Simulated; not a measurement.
**Geometry relaxation of HgSbS (part 1 of 2)**

- system: HgSbS (6 atoms in the cell)
- method: DFT PBE, scalar-relativistic, plane waves, PAW, no spin polarisation

The structure was made by a generator, so it may or may not be a known phase. Figures and captions count atoms from 1; the log counts them from 0 in places.

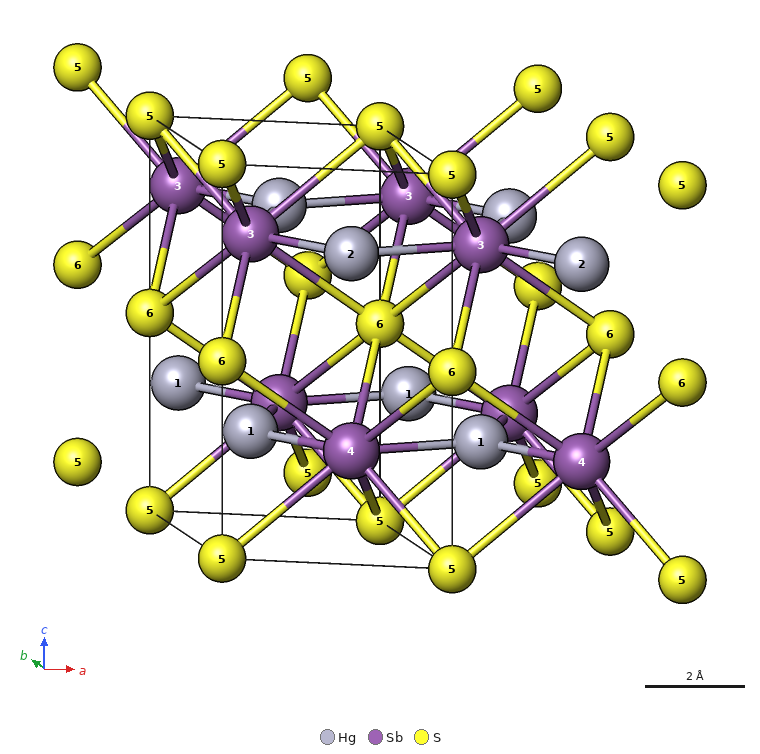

**Figure 1.** The starting structure (ball-and-stick view of the cell of the calculation, repeated 2 × 2 × 1, seen slightly off an axis; atoms are numbered from 1 in the order of the input).

Results in brief

- outcome: converged
- space group (tolerance 0.01 Å): P6₃/mmc (194)
- electrons treated: 82
- free energy: −42397.2374 eV
- Fermi energy: 9.919 eV
- gap on the k-point mesh: none (metallic)
- pressure: −0.01 GPa
- final volume: 149.59 Å³
- largest force (length of the vector) at the end: under 0.001 eV/Å
- final cell: a = 4.847 Å, b = 4.847 Å, c = 7.352 Å, α = 90.00°, β = 90.00°, γ = 120.00°
- hardware: 1 thread of Arm Neoverse V2, 24 GiB of memory available, shared host
- wall time: 3 min
- peak memory: 0.7 GiB

Spin–orbit coupling is left out, which matters for Hg.

Input file
```yaml
crystal:
  lattice:
    - [4.77280771, 0.0, 0.0]
    - [-2.38640386, 4.13337273, 0.0]
    - [0.0, 0.0, 8.19073674]
  atoms:
    - { symbol: Hg, position: [0.33333333, 0.66666667, 0.25] }
    - { symbol: Hg, position: [0.66666667, 0.33333333, 0.75] }
    - { symbol: Sb, position: [0.33333333, 0.66666667, 0.75] }
    - { symbol: Sb, position: [0.66666667, 0.33333333, 0.25] }
    - { symbol: S, position: [0.0, 0.0, 0.0] }
    - { symbol: S, position: [0.0, 0.0, 0.5] }
basis:
  ecutwfc: 420
kpoints:
  mp_grid: { grid: [12, 12, 6] }
hamiltonian:
  xc: pbe
scf:
  occupations: { method: gaussian, width: 0.1 }
output:
  forces: true
  stress: true
  eigenvalues: true
  write_density: true
  write_potential: true
  elf: true
  volumetric_format: npy
relax:
  adjacent_minimum: "off"
  f_tol: 0.01
  max_steps: 80
  cell: { stress_tol: 0.05 }
```

Launch command:
```bash
dft run input.yaml --threads 1 --pin off --max-ram 2560MiB --backend cpu --events-out ev --progress --plain --runs-dir out
```

The program's output
```
Engine: dft, aarch64-unknown-linux-gnu
Pseudopotentials: kind: paw
Pseudopotential: Hg, paw, valence charge 20, recommended cutoff 420 eV (normal), Hg.paw
Pseudopotential: Sb, paw, valence charge 15, recommended cutoff 420 eV (normal), Sb.paw
Pseudopotential: S, paw, valence charge 6, recommended cutoff 420 eV (normal), S.paw
Functional definition: PBE
  parameter kappa = 0.804
  parameter beta = 0.06672455060314922
  exchange = pbe_x(kappa = kappa, mu = beta*pi^2/3)
  correlation = pbe_c(beta = beta)
Crystal: 6 atoms, lattice volume = 161.585 Å³
Basis set: ecut = 420 eV, 3129 PW (Γ), exchange–correlation on 64×64×120 points (8 copies of the dense FFT grid, shifted against one another)
Bands: 50, of which v1, the nominal top of the filled ones, is band 41 counted from 1 (40 counted from 0)
Symmetry: 24 space group operations
Space group: P63/mmc (ITA 194), of the structure as read, at distance tolerance 5.4e-5 Å
k-points: 76 of 864
Non-local potential: Hg, projectors of the file, l = 0: 3, l = 1: 2, l = 2: 2, l = 3: 1
Non-local potential: Sb, projectors of the file, l = 0: 2, l = 1: 2, l = 2: 2, l = 3: 2
Non-local potential: S, projectors of the file, l = 0: 2, l = 1: 2, l = 2: 2
PAW form: soft (Blöchl's): semilocal exchange-correlation on the pseudo side does not see the compensation charge
PAW one-centre angular grid: Hg, 590 points (default); XC on 64 Gauss nodes
PAW one-centre angular grid: Sb, 590 points (default); XC on 64 Gauss nodes
PAW one-centre angular grid: S, 110 points (default); XC on 64 Gauss nodes
Initial density: superposition of atomic densities (neutral atoms: chi_scale 0, normalization atom), corrected by the library's trained network
Initial wavefunctions: pseudopotential atomic-orbital guess
Functional: x = pbe(κ = 0.804, μ = 0.2195149727645171), c = pbe(β = 0.06672455060314922)
SCF iter   1: F=—  HF=-42397.086843 eV  |F-HF|=—  |Δ(HF+E_count)|=         —  Δρ=1.86e-3  dr2=9.13e-3  ethr=1.77e-3  ⟨swp⟩=8.7  Hψ=16284  notcnv=0  defer=25
preconditioner: auto → Kerker (q_TF=auto, 2.437 Å⁻¹)  [metal: Δε(μ)=0.012 eV  Ē_g=9.049 eV  σ=0.100 eV  W_gap=0.07  n_scr=36 (ndim 8)  ℏωp=19.8 eV  f_vac=0.000  D(μ)=4.98/eV (n_scr^D=36)]
SCF iter   2: F=—  HF=-42397.088352 eV  |F-HF|=—  |Δ(HF+E_count)|=   1.51e-3  Δρ=1.27e-3  dr2=4.98e-3  ethr=1.11e-5  ⟨swp⟩=2.1  Hψ=6121  notcnv=0  defer=27
SCF iter   3: F=—  HF=-42397.087523 eV  |F-HF|=—  |Δ(HF+E_count)|=   8.29e-4  Δρ=2.70e-4  dr2=1.21e-4  ethr=6.07e-6  ⟨swp⟩=2.0  Hψ=5181  notcnv=0  defer=27
SCF iter   4: F=—  HF=-42397.087511 eV  |F-HF|=—  |Δ(HF+E_count)|=   1.19e-5  Δρ=1.13e-4  dr2=1.98e-5  ethr=1.48e-7  ⟨swp⟩=2.0  Hψ=6101  notcnv=0  defer=27
SCF iter   5: F=—  HF=-42397.087587 eV  |F-HF|=—  |Δ(HF+E_count)|=   7.55e-5  Δρ=3.14e-5  dr2=1.55e-6  ethr=2.41e-8  ⟨swp⟩=2.1  Hψ=4511  notcnv=0  defer=27
SCF iter   6: F=—  HF=-42397.087587 eV  |F-HF|=—  |Δ(HF+E_count)|=   7.10e-7  Δρ=8.76e-6  dr2=1.52e-7  ethr=1.89e-9  ⟨swp⟩=2.0  Hψ=6137  notcnv=0  defer=27
SCF iter   7: F=-42397.087587 eV  HF=-42397.087587 eV  |F-HF|=1.60e-9  |Δ(HF+E_count)|=   1.36e-7  Δρ=1.93e-6  dr2=1.67e-8  ethr=1.22e-10  ⟨swp⟩=14.7  Hψ=26144  notcnv=0
SCF 1 converged in 7 iterations: F = -42397.087587 eV  dr2 = 1.67e-8
  greatest PAW one-centre occupation: 1.000 electrons in one spin orbital (limit 2), on the Hg atom at site 1 (counted from 0), in its partial waves of l = 0
relax step   1: F+E_penalty+E_count = -42397.08758740 eV  Δ(F+E_penalty+E_count) = +0.000e0 eV  max|allowed force component| = 1.126e-16 eV/Å  Δτ_max = 0.0000 Å  P = -0.804 GPa  Ω = 161.585 Å³  (7 SCF iters, dr2 threshold 1.00e-7 eV, accepted)
Crystal: 6 atoms, lattice volume = 156.235 Å³
Basis set: ecut = 420 eV, 3027 PW (Γ), exchange–correlation on 64×64×120 points (8 copies of the dense FFT grid, shifted against one another)
Initial density: handed on by an earlier stage of this run
Initial wavefunctions: those handed on with the density
iter 1 solved again at ethr=4.36e-6 eV; its pass at ethr=3.10e-3 eV (dr2=3.57e-3 eV) is discarded
SCF iter   1: F=—  HF=-42397.197492 eV  |F-HF|=—  |Δ(HF+E_count)|=         —  Δρ=1.59e-3  dr2=4.19e-3  ethr=4.36e-6  ⟨swp⟩=3.0  Hψ=22605  notcnv=0
preconditioner: auto → Kerker (q_TF=auto, 2.450 Å⁻¹)  [metal: Δε(μ)=0.005 eV  Ē_g=9.042 eV  σ=0.100 eV  W_gap=0.03  n_scr=36 (ndim 8)  ℏωp=20.1 eV  f_vac=0.000  D(μ)=4.97/eV (n_scr^D=34)]
SCF iter   2: F=—  HF=-42397.196997 eV  |F-HF|=—  |Δ(HF+E_count)|=   4.95e-4  Δρ=9.24e-4  dr2=1.39e-3  ethr=4.36e-6  ⟨swp⟩=1.0  Hψ=3800  notcnv=0
SCF iter   3: F=—  HF=-42397.196809 eV  |F-HF|=—  |Δ(HF+E_count)|=   1.88e-4  Δρ=1.09e-4  dr2=1.95e-5  ethr=1.70e-6  ⟨swp⟩=2.4  Hψ=5403  notcnv=0
SCF iter   4: F=—  HF=-42397.196850 eV  |F-HF|=—  |Δ(HF+E_count)|=   4.08e-5  Δρ=3.73e-5  dr2=3.52e-6  ethr=2.37e-8  ⟨swp⟩=2.1  Hψ=5589  notcnv=0
iter 5 did not close the SCF: its close was put off for the readings that it lacked (scf_convergence_deferred on its scf_iter line)
SCF iter   5: F=-42397.196851 eV  HF=-42397.196851 eV  |F-HF|=5.82e-11  |Δ(HF+E_count)|=   1.31e-6  Δρ=1.06e-5  dr2=3.78e-7  ethr=4.29e-9  ⟨swp⟩=2.0  Hψ=5589  notcnv=0
SCF iter   6: F=-42397.196851 eV  HF=-42397.196851 eV  |F-HF|=3.03e-9  |Δ(HF+E_count)|=   7.88e-8  Δρ=3.09e-6  dr2=2.66e-8  ethr=4.61e-10  ⟨swp⟩=8.3  Hψ=25930  notcnv=0
SCF 2 converged in 6 iterations: F = -42397.196851 eV  dr2 = 2.66e-8
relax step   2: F+E_penalty+E_count = -42397.19685128 eV  Δ(F+E_penalty+E_count) = -1.093e-1 eV  max|allowed force component| = 1.018e-16 eV/Å  Δτ_max = 0.0000 Å  P = -0.664 GPa  Ω = 156.235 Å³  energy of the carried Pulay correction = +9.759e-4 eV  (6 SCF iters, dr2 threshold 6.00e-7 eV, accepted)
Crystal: 6 atoms, lattice volume = 148.742 Å³
Basis set: ecut = 420 eV, 2905 PW (Γ), exchange–correlation on 64×64×120 points (8 copies of the dense FFT grid, shifted against one another)
iter 1 solved again at ethr=3.98e-6 eV; its pass at ethr=3.10e-3 eV (dr2=3.26e-3 eV) is discarded
SCF iter   1: F=—  HF=-42397.237147 eV  |F-HF|=—  |Δ(HF+E_count)|=         —  Δρ=1.49e-3  dr2=3.83e-3  ethr=3.98e-6  ⟨swp⟩=3.0  Hψ=22590  notcnv=0
preconditioner: auto → Kerker (q_TF=auto, 2.471 Å⁻¹)  [metal: Δε(μ)=0.008 eV  Ē_g=9.156 eV  σ=0.100 eV  W_gap=0.05  n_scr=34 (ndim 8)  ℏωp=20.6 eV  f_vac=0.000  D(μ)=4.78/eV (n_scr^D=34)]
SCF iter   2: F=—  HF=-42397.236569 eV  |F-HF|=—  |Δ(HF+E_count)|=   5.78e-4  Δρ=8.41e-4  dr2=1.31e-3  ethr=3.98e-6  ⟨swp⟩=1.0  Hψ=3800  notcnv=0
SCF iter   3: F=—  HF=-42397.236319 eV  |F-HF|=—  |Δ(HF+E_count)|=   2.50e-4  Δρ=1.13e-4  dr2=2.13e-5  ethr=1.60e-6  ⟨swp⟩=2.4  Hψ=5202  notcnv=0
SCF iter   4: F=—  HF=-42397.236340 eV  |F-HF|=—  |Δ(HF+E_count)|=   2.06e-5  Δρ=4.04e-5  dr2=2.64e-6  ethr=2.60e-8  ⟨swp⟩=2.2  Hψ=5532  notcnv=0
iter 5 did not close the SCF: its close was put off for the readings that it lacked (scf_convergence_deferred on its scf_iter line)
SCF iter   5: F=-42397.236341 eV  HF=-42397.236341 eV  |F-HF|=3.41e-8  |Δ(HF+E_count)|=   1.45e-6  Δρ=9.46e-6  dr2=1.78e-7  ethr=3.22e-9  ⟨swp⟩=2.0  Hψ=5426  notcnv=0
SCF iter   6: F=-42397.236341 eV  HF=-42397.236341 eV  |F-HF|=4.21e-9  |Δ(HF+E_count)|=   7.14e-8  Δρ=2.29e-6  dr2=1.16e-8  ethr=2.17e-10  ⟨swp⟩=7.2  Hψ=24150  notcnv=0
SCF 3 converged in 6 iterations: F = -42397.236341 eV  dr2 = 1.16e-8
relax step   3: F+E_penalty+E_count = -42397.23634105 eV  Δ(F+E_penalty+E_count) = -3.949e-2 eV  max|allowed force component| = 1.403e-16 eV/Å  Δτ_max = 0.0000 Å  P = +0.536 GPa  Ω = 148.742 Å³  energy of the carried Pulay correction = +2.480e-3 eV  (6 SCF iters, dr2 threshold 6.00e-7 eV, accepted)
Crystal: 6 atoms, lattice volume = 149.933 Å³
Basis set: ecut = 420 eV, 2971 PW (Γ), exchange–correlation on 64×64×120 points (8 copies of the dense FFT grid, shifted against one another)
iter 1 solved again at ethr=1.24e-6 eV; its pass at ethr=3.10e-3 eV (dr2=1.02e-3 eV) is discarded
SCF iter   1: F=—  HF=-42397.238751 eV  |F-HF|=—  |Δ(HF+E_count)|=         —  Δρ=6.97e-4  dr2=1.02e-3  ethr=1.24e-6  ⟨swp⟩=2.9  Hψ=19189  notcnv=0
preconditioner: auto → Kerker (q_TF=auto, 2.467 Å⁻¹)  [metal: Δε(μ)=0.003 eV  Ē_g=9.106 eV  σ=0.100 eV  W_gap=0.02  n_scr=34 (ndim 8)  ℏωp=20.6 eV  f_vac=0.000  D(μ)=4.64/eV (n_scr^D=34)]
SCF iter   2: F=—  HF=-42397.238587 eV  |F-HF|=—  |Δ(HF+E_count)|=   1.64e-4  Δρ=4.07e-4  dr2=3.71e-4  ethr=1.24e-6  ⟨swp⟩=1.0  Hψ=3800  notcnv=0
SCF iter   3: F=—  HF=-42397.238548 eV  |F-HF|=—  |Δ(HF+E_count)|=   3.95e-5  Δρ=9.13e-5  dr2=1.53e-5  ethr=4.52e-7  ⟨swp⟩=2.0  Hψ=5399  notcnv=0
SCF iter   4: F=—  HF=-42397.238547 eV  |F-HF|=—  |Δ(HF+E_count)|=   2.68e-7  Δρ=3.58e-5  dr2=2.34e-6  ethr=1.86e-8  ⟨swp⟩=2.1  Hψ=6532  notcnv=0
iter 5 did not close the SCF: its close was put off for the readings that it lacked (scf_convergence_deferred on its scf_iter line)
SCF iter   5: F=-42397.238547 eV  HF=-42397.238547 eV  |F-HF|=5.25e-8  |Δ(HF+E_count)|=   1.58e-7  Δρ=1.12e-5  dr2=2.03e-7  ethr=2.85e-9  ⟨swp⟩=2.0  Hψ=6773  notcnv=0
SCF iter   6: F=-42397.238547 eV  HF=-42397.238547 eV  |F-HF|=2.76e-10  |Δ(HF+E_count)|=   1.06e-8  Δρ=2.68e-6  dr2=1.39e-8  ethr=2.47e-10  ⟨swp⟩=6.9  Hψ=26295  notcnv=0
SCF 4 converged in 6 iterations: F = -42397.238547 eV  dr2 = 1.39e-8
relax step   4: F+E_penalty+E_count = -42397.23854733 eV  Δ(F+E_penalty+E_count) = -2.206e-3 eV  max|allowed force component| = 1.927e-16 eV/Å  Δτ_max = 0.0000 Å  P = -0.238 GPa  Ω = 149.933 Å³  energy of the carried Pulay correction = +2.191e-3 eV  (6 SCF iters, dr2 threshold 6.00e-7 eV, accepted)
Crystal: 6 atoms, lattice volume = 149.589 Å³
Basis set: ecut = 420 eV, 2923 PW (Γ), exchange–correlation on 64×64×120 points (8 copies of the dense FFT grid, shifted against one another)
iter 1 solved again at ethr=1.68e-7 eV; its pass at ethr=3.10e-3 eV (dr2=1.37e-4 eV) is discarded
SCF iter   1: F=—  HF=-42397.239327 eV  |F-HF|=—  |Δ(HF+E_count)|=         —  Δρ=2.20e-4  dr2=9.92e-5  ethr=1.68e-7  ⟨swp⟩=3.0  Hψ=18434  notcnv=0
preconditioner: auto → Kerker (q_TF=auto, 2.468 Å⁻¹)  [metal: Δε(μ)=0.004 eV  Ē_g=9.119 eV  σ=0.100 eV  W_gap=0.02  n_scr=34 (ndim 8)  ℏωp=20.6 eV  f_vac=0.000  D(μ)=4.69/eV (n_scr^D=34)]
SCF iter   2: F=—  HF=-42397.239338 eV  |F-HF|=—  |Δ(HF+E_count)|=   1.10e-5  Δρ=1.27e-4  dr2=3.54e-5  ethr=1.21e-7  ⟨swp⟩=1.0  Hψ=3800  notcnv=0
SCF iter   3: F=—  HF=-42397.239330 eV  |F-HF|=—  |Δ(HF+E_count)|=   7.64e-6  Δρ=2.50e-5  dr2=1.39e-6  ethr=4.31e-8  ⟨swp⟩=2.0  Hψ=5280  notcnv=0
iter 4 did not close the SCF: its close was put off for the readings that it lacked (scf_convergence_deferred on its scf_iter line)
SCF iter   4: F=-42397.239330 eV  HF=-42397.239330 eV  |F-HF|=1.05e-8  |Δ(HF+E_count)|=   1.16e-8  Δρ=6.75e-6  dr2=1.01e-7  ethr=1.70e-9  ⟨swp⟩=2.0  Hψ=5340  notcnv=0
iter 5 did not close the SCF: its close was put off for the readings that it lacked (scf_convergence_deferred on its scf_iter line)
SCF iter   5: F=-42397.239330 eV  HF=-42397.239330 eV  |F-HF|=2.05e-9  |Δ(HF+E_count)|=   2.68e-8  Δρ=1.70e-6  dr2=4.85e-9  ethr=1.23e-10  ⟨swp⟩=2.0  Hψ=5573  notcnv=0
SCF iter   6: F=-42397.239330 eV  HF=-42397.239330 eV  |F-HF|=4.37e-11  |Δ(HF+E_count)|=   2.62e-9  Δρ=3.65e-7  dr2=2.96e-10  ethr=5.92e-12  ⟨swp⟩=5.5  Hψ=20813  notcnv=0
SCF 5 converged in 6 iterations: F = -42397.239330 eV  dr2 = 2.96e-10
relax step   5: F+E_penalty+E_count = -42397.23933016 eV  Δ(F+E_penalty+E_count) = -7.828e-4 eV  max|allowed force component| = 2.213e-16 eV/Å  Δτ_max = 0.0000 Å  P = -0.007 GPa  Ω = 149.589 Å³  energy of the carried Pulay correction = +2.275e-3 eV  (6 SCF iters, dr2 threshold 2.82e-7 eV, accepted)
Basis set: ecut = 420 eV, 2923 PW (Γ), exchange–correlation on 72×72×100 points (8 copies of the dense FFT grid, shifted against one another)
Initial wavefunctions: pseudopotential atomic-orbital guess (no wavefunctions were taken with the density)
iter 1 solved again at ethr=3.75e-7 eV; its pass at ethr=3.10e-3 eV (dr2=3.07e-4 eV) is discarded
SCF iter   1: F=—  HF=-42397.237104 eV  |F-HF|=—  |Δ(HF+E_count)|=         —  Δρ=2.02e-4  dr2=5.21e-6  ethr=3.75e-7  ⟨swp⟩=3.1  Hψ=24909  notcnv=0
preconditioner: auto → Kerker (q_TF=auto, 2.468 Å⁻¹)  [metal: Δε(μ)=0.002 eV  Ē_g=9.121 eV  σ=0.100 eV  W_gap=0.01  n_scr=34 (ndim 8)  ℏωp=20.6 eV  f_vac=0.000  D(μ)=4.69/eV (n_scr^D=34)]
SCF iter   2: F=—  HF=-42397.237332 eV  |F-HF|=—  |Δ(HF+E_count)|=   2.28e-4  Δρ=1.04e-4  dr2=1.34e-6  ethr=6.35e-9  ⟨swp⟩=2.1  Hψ=5522  notcnv=0
SCF iter   3: F=—  HF=-42397.237386 eV  |F-HF|=—  |Δ(HF+E_count)|=   5.43e-5  Δρ=7.27e-6  dr2=1.48e-8  ethr=1.63e-9  ⟨swp⟩=2.1  Hψ=5672  notcnv=0
SCF iter   4: F=—  HF=-42397.237386 eV  |F-HF|=—  |Δ(HF+E_count)|=   1.20e-7  Δρ=1.03e-6  dr2=8.97e-10  ethr=1.81e-11  ⟨swp⟩=2.0  Hψ=6074  notcnv=0
iter 5 did not close the SCF: its close was put off for the readings that it lacked (scf_convergence_deferred on its scf_iter line)
SCF iter   5: F=-42397.237386 eV  HF=-42397.237386 eV  |F-HF|=7.28e-12  |Δ(HF+E_count)|=   3.89e-9  Δρ=1.16e-7  dr2=2.76e-11  ethr=1.09e-12  ⟨swp⟩=2.6  Hψ=6326  notcnv=0
SCF iter   6: F=-42397.237386 eV  HF=-42397.237386 eV  |F-HF|=7.28e-12  |Δ(HF+E_count)|=  1.46e-11  Δρ=3.90e-8  dr2=4.81e-12  ethr=1.00e-12  ⟨swp⟩=6.1  Hψ=18058  notcnv=0
SCF 6 converged in 6 iterations: F = -42397.237386 eV  dr2 = 4.81e-12
relax step   6: F+E_penalty+E_count = -42397.23738641 eV  Δ(F+E_penalty+E_count) = +1.944e-3 eV  max|allowed force component| = 1.596e-16 eV/Å  Δτ_max = 0.0000 Å  P = -0.013 GPa  Ω = 149.589 Å³  stress off target by 1.45e-2 GPa  SCF on the basis re-selected at this cell (its energy is not comparable with the rows above)  (6 SCF iters)
```

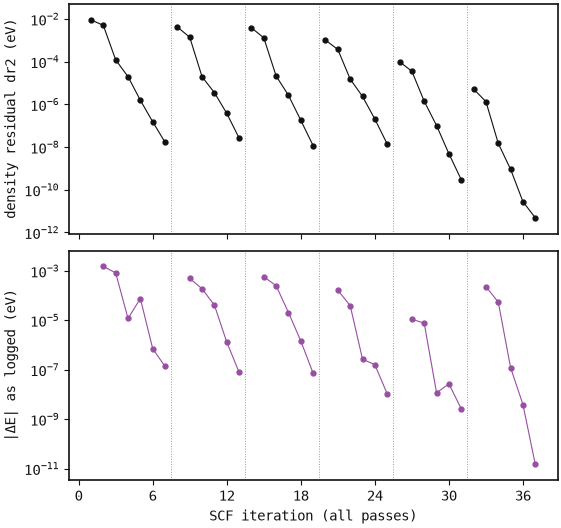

**Figure 2.** Convergence of the self-consistent field: density residual dr2 and size of the energy change against the SCF iteration. The dotted lines part the SCF passes of the relaxation: geometry steps, rejected trials and re-solves on a re-selected basis. The 6 passes take 6 to 7 iterations each, 37 in all.
